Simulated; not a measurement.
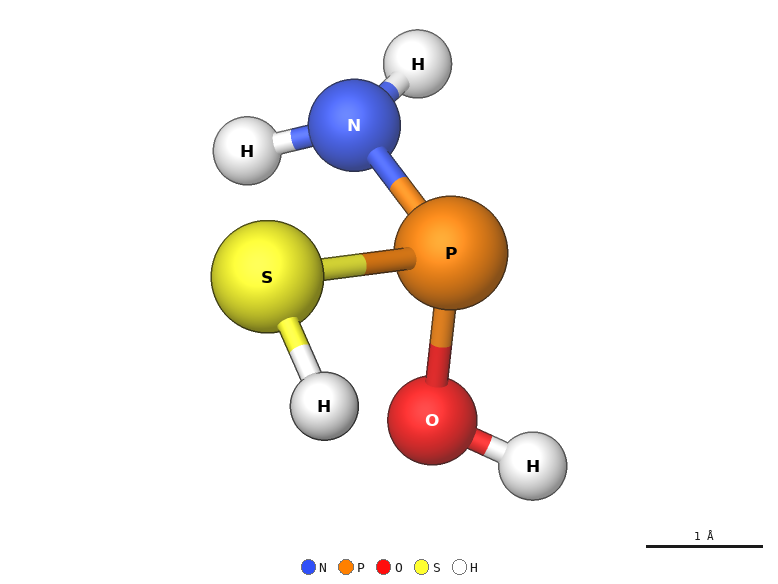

Starting geometry of the run.

Input file:

```yaml
crystal:
  periodic: [false, false, false]
  atoms:
    - {symbol: N, position_ang: [-0.216978, 1.370202, 0.334829]}
    - {symbol: P, position_ang: [-0.149713, -0.277285, 0.616463]}
    - {symbol: O, position_ang: [1.261308, -0.784247, -0.082947]}
    - {symbol: S, position_ang: [-1.487353, -0.731191, -0.972010]}
    - {symbol: H, position_ang: [-0.024443, 1.733903, -0.588332]}
    - {symbol: H, position_ang: [0.121396, 1.963702, 1.075121]}
    - {symbol: H, position_ang: [1.767984, -1.294177, 0.556337]}
    - {symbol: H, position_ang: [-1.180101, -2.038005, -0.995161]}
basis:
  gaussian: {orbitals: "6-31G*"}
hamiltonian: {xc: {name: revPBE}}
md: {timestep: 0.5 fs, n_steps: 50, ensemble: nvt_langevin, temperature: 700, initial_velocities: maxwell_boltzmann, friction: 0.01, seed: 106}
```

It was started with:

```sh
dft run in.yaml --threads 2 --pin off --events-out ev --progress --plain --max-ram 4352MiB
```

What the program printed (its end):

```
mean field -23720.57657750 eV, -871.7151108388 hartree, gradient 1.2e-5 eV, S^2 0.000000; 1 other end points of the search recorded, 0 dependent functions left out
the calculation of the forces begins
reference -23720.57661323 eV, -871.7151121519 hartree; 25, 25 occupied and 51, 51 virtual orbitals, 919 factors
md step    50: t =    25.00 fs  T =   295.8 K  F+E_penalty+E_count = -23720.57657750 eV  E_kin = 0.305916 eV  (29 SCF iters)
Total energy: -23720.57661323 eV, -871.7151121519 hartree
Atom 0 at    -0.245036     1.443399     0.344072 Å, force    -0.171715    -1.839926    -2.164935 eV/Å
Atom 1 at    -0.107453    -0.344239     0.556875 Å, force     0.274128     2.111379    -0.812621 eV/Å
Atom 2 at     1.463910    -0.791424    -0.121079 Å, force    -1.342169    -0.654970     0.217096 eV/Å
Atom 3 at    -1.621364    -0.744942    -1.008848 Å, force     0.304974     0.693804     0.166700 eV/Å
Atom 4 at    -0.360943     2.025656    -0.567755 Å, force     0.423517    -1.436374     2.026395 eV/Å
Atom 5 at    -0.096867     1.923479     1.202611 Å, force     0.222351     0.897898     0.689694 eV/Å
Atom 6 at     1.432546    -1.799734    -0.059766 Å, force     0.288602     1.048288    -0.029904 eV/Å
Atom 7 at    -1.444842    -2.063950    -0.951221 Å, force     0.000311    -0.820099    -0.092425 eV/Å
Dipole moment:     0.102073    -0.064999     0.168490 e Å
```

Self-consistency was reached.

Run time: the calculation behind this (8 atoms in its input) took 62 s on 2 threads of Arm Neoverse V1. The host was shared, so the time is rough. The program was a development build.
